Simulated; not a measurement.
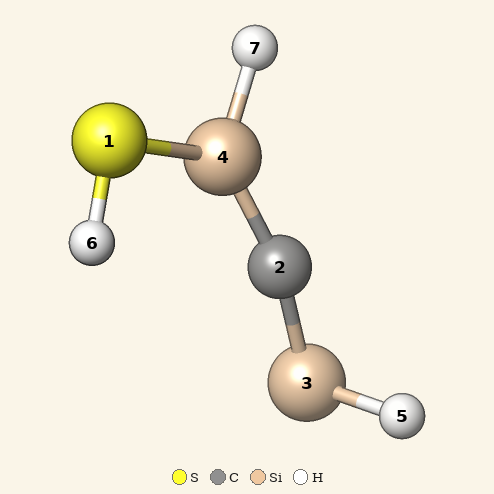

The species has charge −1 and is a spin singlet. Computed geometry: PBE0-D4/def2-TZVPD optimisation. No frequency run is at hand to confirm it as a minimum.

List the bonds and their lengths.

```tsv
bond	length (Å)
S1–Si4	2.179
S1–H6	1.343
C2–Si3	1.739
C2–Si4	1.678
Si3–H5	1.553
Si4–H7	1.489
```

Cost: the PBE0-D4/def2-TZVPD run behind this (7 atoms in its input) took 3.1 min of wall time on 2 threads of Arm Neoverse V1. The host was shared, so the time is rough. The program was a development build.
